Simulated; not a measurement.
# C2H6OSi2: molecular dynamics, part 2 of 2

Aim: follow the molecule's vibrations and see whether its bonds hold. The start is relaxed first. Runs: 210 steps of 1 fs at constant energy, with velocities drawn for 500 K; 294 steps of 0.25 fs under a Langevin thermostat, set from 700 K to 2100 K by a schedule. SMILES of the start: [SiH3]C1=CO[SiH2]1.

UKS B3LYP-D4/STO-3G.

### 8 Run 2

294 steps of 0.25 fs under a Langevin thermostat, set from 700 K to 2100 K by a schedule, starting from the last frame of an earlier run, with new velocities.

input.yaml reads:

```yaml
crystal:
  periodic: [false, false, false]
  atoms:
    - { symbol: Si, position_ang: [-1.745024, 0.315778, -0.384133] }
    - { symbol: C, position_ang: [-0.042325, -0.102038, 0.05225] }
    - { symbol: C, position_ang: [0.560406, 0.315358, 1.162605] }
    - { symbol: O, position_ang: [1.926343, 0.055234, 1.16137] }
    - { symbol: Si, position_ang: [1.639935, -0.635116, -0.448391] }
    - { symbol: H, position_ang: [-2.17291, 1.191064, 0.680564] }
    - { symbol: H, position_ang: [-1.956782, 1.035895, -1.639335] }
    - { symbol: H, position_ang: [-2.694511, -0.785655, -0.501619] }
    - { symbol: H, position_ang: [0.172427, 0.771737, 2.129889] }
    - { symbol: H, position_ang: [2.173786, 0.203133, -1.479709] }
    - { symbol: H, position_ang: [2.128661, -1.989757, -0.557438] }
magnetization:
  spin_polarized: true
basis:
  gaussian: { orbitals: STO-3G }
hamiltonian:
  xc: b3lyp
  dispersion: d4
md:
  timestep: 0.25
  n_steps: 294
  ensemble: nvt_langevin
  temperature: 700.0
  initial_velocities: maxwell_boltzmann
  seed: 486493
  friction: 0.02
  temperature_schedule:
    - { n_steps: 73, end_temperature: 700.0 }
    - { n_steps: 220, end_temperature: 2100.0 }
```

The run is started by

```bash
dft run input.yaml --threads 1 --pin off --max-ram 2048MiB --backend cpu --events-out ev --progress --plain --runs-dir out
```

Output (excerpt; [...] marks lines left out):

```text
Warning: RAYON_NUM_THREADS=1 ignored (pool sized by the plan → 1); use --threads N
[...]
Functional definition: B3LYP
[...]
539 factors; integrals over basis functions are off by at most 1.5e-5 eV
[...]
mean field -19736.44533125 eV, -725.3009880804 hartree, gradient 8.4e-6 eV, S^2 0.000000; 0 other end points of the search recorded, 0 dependent functions left out
[...]
reference -19736.44552569 eV, -725.3009952259 hartree; 27, 27 occupied and 12, 12 virtual orbitals, 539 factors
md step     0: t =     0.00 fs  T =   636.4 K (target 700.0 K)  F+E_penalty+E_count = -19736.87609037 eV  E_kin = 0.904820 eV  (26 SCF iters)
[...]
md step    22: t =     5.50 fs  T =   511.9 K (target 700.0 K)  F+E_penalty+E_count = -19736.84138592 eV  E_kin = 0.727889 eV  (25 SCF iters)
[...]
md step    44: t =    11.00 fs  T =   518.3 K (target 700.0 K)  F+E_penalty+E_count = -19736.74013365 eV  E_kin = 0.737001 eV  (25 SCF iters)
[...]
md step    66: t =    16.50 fs  T =   505.5 K (target 700.0 K)  F+E_penalty+E_count = -19736.79003420 eV  E_kin = 0.718794 eV  (27 SCF iters)
[...]
md step    87: t =    21.75 fs  T =   657.9 K (target 785.9 K)  F+E_penalty+E_count = -19736.70186853 eV  E_kin = 0.935505 eV  (25 SCF iters)
md step    88: t =    22.00 fs  T =   633.7 K (target 792.3 K)  F+E_penalty+E_count = -19736.70279399 eV  E_kin = 0.901033 eV  (27 SCF iters)
```

### 9 The output, continued: dynamics from the last frame of an earlier run

The log, continued (excerpt; [...] marks lines left out):

```text
md step    89: t =    22.25 fs  T =   598.8 K (target 798.6 K)  F+E_penalty+E_count = -19736.70558456 eV  E_kin = 0.851480 eV  (24 SCF iters)
[...]
md step   115: t =    28.75 fs  T =   399.7 K (target 964.1 K)  F+E_penalty+E_count = -19736.41755147 eV  E_kin = 0.568350 eV  (25 SCF iters)
[...]
md step   141: t =    35.25 fs  T =   793.7 K (target 1129.5 K)  F+E_penalty+E_count = -19736.75833896 eV  E_kin = 1.128536 eV  (25 SCF iters)
[...]
md step   167: t =    41.75 fs  T =   952.6 K (target 1295.0 K)  F+E_penalty+E_count = -19736.60426520 eV  E_kin = 1.354506 eV  (25 SCF iters, 3 dispersion substeps)
[...]
md step   193: t =    48.25 fs  T =   949.1 K (target 1460.5 K)  F+E_penalty+E_count = -19736.30521964 eV  E_kin = 1.349528 eV  (25 SCF iters, 3 dispersion substeps)
md step   194: t =    48.50 fs  T =   978.7 K (target 1466.8 K)  F+E_penalty+E_count = -19736.33680050 eV  E_kin = 1.391631 eV  (25 SCF iters, 3 dispersion substeps)
md step   195: t =    48.75 fs  T =  1055.6 K (target 1473.2 K)  F+E_penalty+E_count = -19736.36702476 eV  E_kin = 1.500897 eV  (25 SCF iters, 3 dispersion substeps)
```

### 10 The log goes on: dynamics from the last frame of an earlier run

The log, continued (excerpt; [...] marks lines left out):

```text
md step   196: t =    49.00 fs  T =  1049.7 K (target 1479.5 K)  F+E_penalty+E_count = -19736.39486625 eV  E_kin = 1.492496 eV  (25 SCF iters, 3 dispersion substeps)
[...]
md step   215: t =    53.75 fs  T =   982.0 K (target 1600.5 K)  F+E_penalty+E_count = -19736.53940745 eV  E_kin = 1.396317 eV  (24 SCF iters, 3 dispersion substeps)
[...]
md step   234: t =    58.50 fs  T =   990.7 K (target 1721.4 K)  F+E_penalty+E_count = -19736.54575169 eV  E_kin = 1.408700 eV  (25 SCF iters, 3 dispersion substeps)
[...]
md step   253: t =    63.25 fs  T =  1031.2 K (target 1842.3 K)  F+E_penalty+E_count = -19736.26405955 eV  E_kin = 1.466177 eV  (26 SCF iters, 3 dispersion substeps)
[...]
md step   292: t =    73.00 fs  T =   611.1 K (target 2090.5 K)  F+E_penalty+E_count = -19735.74669780 eV  E_kin = 0.868832 eV  (26 SCF iters, 3 dispersion substeps)
[...]
Atom 1 at    -0.036987     0.358612     0.371004 Å, force    -2.648206     0.997561    -1.112526 eV/Å
Atom 2 at     0.581573     1.215631     1.263463 Å, force     1.392736    -2.332854     2.015012 eV/Å
Atom 3 at     1.883530     0.519333     1.567933 Å, force    -1.124118     0.130537    -2.361147 eV/Å
Atom 4 at     1.485462    -0.634923     0.051357 Å, force     1.876878     2.723665     0.732108 eV/Å
Atom 5 at    -2.889304     0.932886     0.047053 Å, force     1.760652    -0.550558    -0.784530 eV/Å
Atom 6 at    -1.666267     0.749514    -2.014917 Å, force     0.369365    -0.111929     0.418963 eV/Å
Atom 7 at    -2.082403    -1.098845    -0.647949 Å, force     0.113155    -0.765027    -0.228068 eV/Å
Atom 8 at     0.312170     2.025711     2.084954 Å, force     0.203497    -1.360308    -2.389440 eV/Å
Atom 9 at     2.051882    -0.206947    -1.298177 Å, force    -0.284644    -0.361089     1.574020 eV/Å
Atom 10 at     1.923492    -2.008055     0.229674 Å, force    -0.580272    -0.068712     0.258138 eV/Å
Dipole moment:     0.034367    -0.157162    -0.180562 e Å
```

Wall time 18 min (1 thread of Arm Neoverse V1, shared host); peak memory 0.14 GiB.

### 11 What the atoms did

The trajectory, every 12 steps (energies from step 0):

| time (fs) | T (K) | potential energy change (meV/atom) |
| --- | --- | --- |
| 0.0 | 636 | 0.0 |
| 3.0 | 482 | 2.4 |
| 6.0 | 491 | 6.1 |
| 9.0 | 364 | 17.3 |
| 12.0 | 550 | 11.1 |
| 15.0 | 552 | 12.4 |
| 18.0 | 519 | 4.1 |
| 21.0 | 610 | 15.4 |
| 24.0 | 675 | 19.0 |
| 27.0 | 393 | 50.7 |
| 30.0 | 493 | 38.9 |
| 33.0 | 642 | 25.6 |
| 36.0 | 803 | 10.0 |
| 39.0 | 1026 | 4.2 |
| 42.0 | 904 | 25.6 |
| 45.0 | 718 | 35.5 |
| 48.0 | 915 | 55.0 |
| 51.0 | 997 | 35.1 |
| 54.0 | 970 | 29.7 |
| 57.0 | 1011 | 30.0 |
| 60.0 | 944 | 40.7 |
| 63.0 | 1039 | 58.1 |
| 66.0 | 1139 | 44.6 |
| 69.0 | 969 | 67.7 |
| 72.0 | 612 | 102.9 |
| 73.5 | 661 | 97.6 |

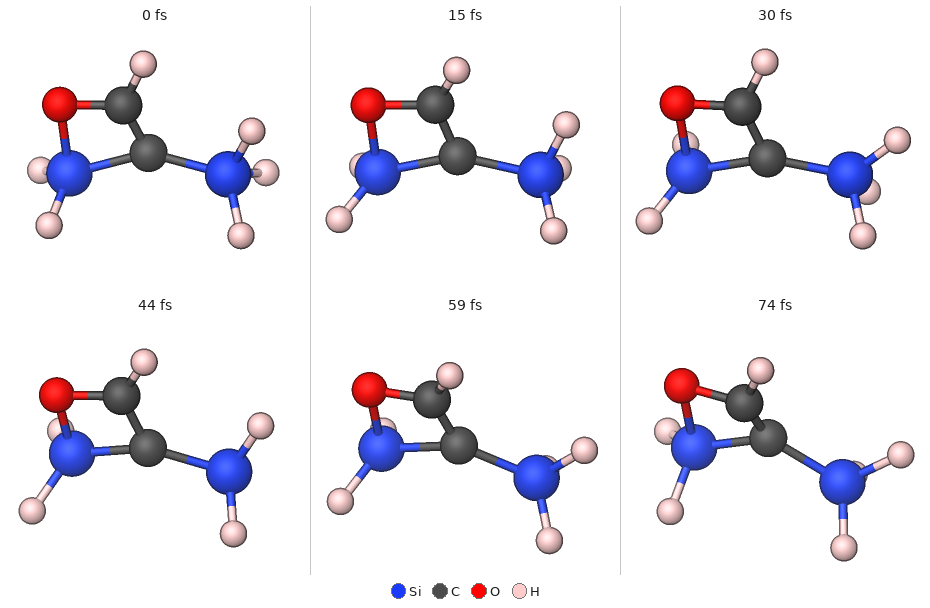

The system at six times, viewed from a chosen angle. Sticks join atoms within a bonding distance in each frame.

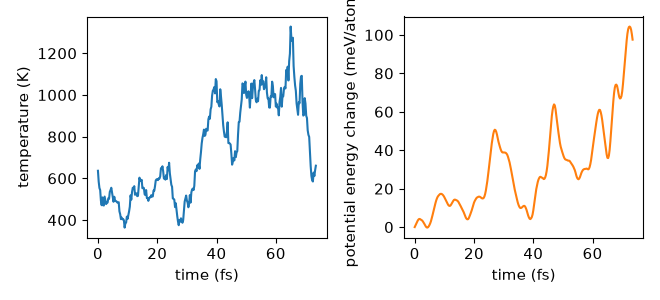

Time series of the run, each on its own scale.

### 12 Snapshots as a file

Positions (Å) and forces (eV/Å):

```xyz
11
time_fs=9.2 T=385 dE=0.1880
Si   -1.795    0.281   -0.398    0.478    0.734    2.242
C    -0.029   -0.016   -0.001    0.635    0.756    2.229
C     0.536    0.389    1.234    0.129   -0.457   -3.042
O     1.932    0.103    1.155    0.580   -0.155    1.136
Si    1.659   -0.660   -0.417    0.272    0.411   -1.268
H    -2.128    1.004    0.877   -0.392   -0.496   -1.326
H    -2.017    1.173   -1.525   -0.189   -0.493   -0.070
H    -2.438   -1.010   -0.350   -0.534    0.127   -0.598
H     0.215    0.977    2.117   -0.344   -0.234   -0.144
H     2.459   -0.025   -1.488   -0.452   -0.153    0.556
H     1.985   -2.071   -0.500   -0.183   -0.040    0.283
11
time_fs=18.5 T=514 dE=0.0613
Si   -1.822    0.288   -0.383    0.253   -0.621    0.836
C    -0.010    0.113    0.028   -1.046   -1.079   -2.682
C     0.531    0.427    1.185    1.696    1.377    1.859
O     1.967    0.175    1.194   -1.002   -0.996   -0.380
Si    1.658   -0.679   -0.406    0.269    1.177   -0.001
H    -2.542    0.788    0.804    0.446    0.109   -0.700
H    -2.040    1.098   -1.561   -0.118   -0.016    0.060
H    -2.340   -1.055   -0.558   -0.105    0.133   -0.373
H     0.036    0.970    2.004    0.393   -0.051    0.562
H     2.648   -0.210   -1.414   -0.819   -0.121    0.451
H     1.690   -2.131   -0.461    0.033    0.087    0.368
11
time_fs=27.5 T=400 dE=0.5454
Si   -1.821    0.292   -0.365   -0.172   -1.358   -3.234
C    -0.013    0.172   -0.004    0.814    0.491    1.847
C     0.577    0.538    1.202   -0.179   -1.437   -1.998
O     1.968    0.238    1.236   -0.507   -1.174   -1.840
Si    1.624   -0.683   -0.392   -2.002    0.975    3.732
H    -2.792    0.852    0.491   -0.083    0.264    1.246
H    -2.067    0.991   -1.613    0.460    0.593    0.203
H    -2.343   -0.980   -0.902    0.320    0.118    1.006
H     0.094    0.769    2.130   -0.475    1.087    1.250
H     2.484   -0.303   -1.391    1.441    0.269   -1.814
H     1.536   -2.098   -0.049    0.383    0.173   -0.398
11
time_fs=36.8 T=829 dE=0.1211
Si   -1.806    0.280   -0.415   -0.580   -0.155   -0.139
C    -0.029    0.265    0.060    0.937   -0.939    0.441
C     0.584    0.609    1.224    1.575   -1.024   -1.607
O     1.998    0.258    1.254   -1.633   -0.213   -1.234
Si    1.578   -0.654   -0.288    0.321    1.029    0.575
H    -2.726    0.912    0.597    0.944   -0.646   -0.841
H    -1.810    1.079   -1.636   -0.487   -0.255    0.151
H    -2.233   -1.124   -0.726    0.187    1.196    0.252
H     0.153    0.990    2.094   -0.932    1.440    2.461
H     2.473   -0.433   -1.423   -0.211   -0.035    0.187
H     1.613   -2.031    0.123   -0.121   -0.398   -0.245
11
time_fs=46.0 T=686 dE=0.5903
Si   -1.808    0.278   -0.486    1.963    0.072    2.139
C    -0.015    0.269    0.076   -0.247    0.766    2.515
C     0.594    0.695    1.288   -0.280   -1.472   -4.678
O     1.975    0.295    1.269   -0.052    1.031    1.728
Si    1.545   -0.613   -0.119    2.761   -1.934   -4.859
H    -2.446    0.968    0.653   -0.361   -0.281   -1.044
H    -1.877    0.826   -1.784   -0.437    0.727   -0.702
H    -2.144   -1.103   -0.606   -0.598   -0.419    0.081
H     0.262    1.353    2.025   -0.904    1.604    2.349
H     2.484   -0.431   -1.412   -1.621   -0.079    2.380
H     1.637   -2.031    0.172   -0.223   -0.016    0.091
11
time_fs=55.0 T=1048 dE=0.2763
Si   -1.795    0.288   -0.531    1.900   -0.301   -0.018
C    -0.029    0.325    0.156   -0.614   -0.314   -0.296
C     0.586    0.812    1.272   -0.320    1.636   -0.077
O     1.931    0.398    1.386    0.217   -1.146   -0.181
Si    1.547   -0.632   -0.023   -2.118   -1.755    2.015
H    -2.616    1.112    0.266   -0.755    0.225    0.677
H    -2.001    0.720   -1.893    0.443    0.215   -0.090
H    -2.126   -1.111   -0.576   -0.468   -0.154    0.307
H     0.385    1.608    1.988   -0.994    0.324    0.513
H     2.412   -0.296   -0.992    2.189    0.379   -2.648
H     1.401   -2.091    0.244    0.520    0.891   -0.202
11
time_fs=64.2 T=1070 dE=0.4801
Si   -1.736    0.276   -0.584   -2.495   -0.106    0.504
C    -0.086    0.366    0.239    2.983    0.290    1.788
C     0.597    1.023    1.305   -2.601   -0.131   -1.683
O     1.906    0.481    1.522   -0.912   -1.159   -1.566
Si    1.528   -0.661    0.034   -0.977    4.027    0.756
H    -2.862    1.040    0.074    1.366   -0.627   -0.188
H    -1.940    0.730   -1.984    0.866   -0.439    0.664
H    -2.171   -1.163   -0.486    0.485    1.204   -0.328
H     0.200    1.894    1.948    0.958   -1.228   -0.673
H     2.327   -0.243   -1.109    0.126   -0.174    0.220
H     1.562   -2.046    0.147    0.201   -1.657    0.505
11
time_fs=73.5 T=661 dE=1.0731
Si   -1.681    0.264   -0.633   -1.079    1.699    1.877
C    -0.037    0.359    0.371   -2.648    0.998   -1.113
C     0.582    1.216    1.264    1.393   -2.333    2.015
O     1.883    0.519    1.568   -1.124    0.131   -2.361
Si    1.486   -0.635    0.051    1.877    2.724    0.732
H    -2.889    0.933    0.047    1.761   -0.551   -0.784
H    -1.666    0.750   -2.015    0.369   -0.112    0.419
H    -2.082   -1.099   -0.648    0.113   -0.765   -0.228
H     0.312    2.026    2.085    0.203   -1.360   -2.389
H     2.052   -0.207   -1.298   -0.285   -0.361    1.574
H     1.923   -2.008    0.230   -0.580   -0.069    0.258
```

Reading of run 2. Under a schedule from 700 to 2100 K over 74 fs, the atoms average 851 K over the last tenth of the run. Such a rate, of order 10^16 K/s, is far beyond any furnace or quench, and the atoms lag the set-point. The bonds all hold.

### 13 Results

The summary covers parts 1 to 2.

| quantity | value |
| --- | --- |
| relaxation of the start | 7 moves, 0.754 eV lower |
| run 1: length | 210 steps of 1 fs |
| run 1: temperature, first and last step | 500 and 222 K |
| run 1: temperature, second half | mean 247 K, from 115 to 359 K |
| run 1: potential energy, second half | +27 meV/atom from this run's first step |
| run 1: largest change of the total energy | 1.18 meV/atom |
| run 1: bonds formed or broken | 0 |
| run 2: length | 294 steps of 0.25 fs |
| run 2: temperature, first and last step | 636 and 661 K |
| run 2: temperature, second half | mean 946 K, from 585 to 1328 K |
| run 2: potential energy, second half | +44 meV/atom from this run's first step |
| run 2: bonds formed or broken | 0 |

In words: Mean temperatures of the second halves: 247 K, 946 K. No bond formed or broke in any run. 74 fs on 11 atoms is far too short and small for converged averages. The nuclei move classically, without zero-point motion, which matters most for hydrogen. The basis is very small, so the numbers are rough.
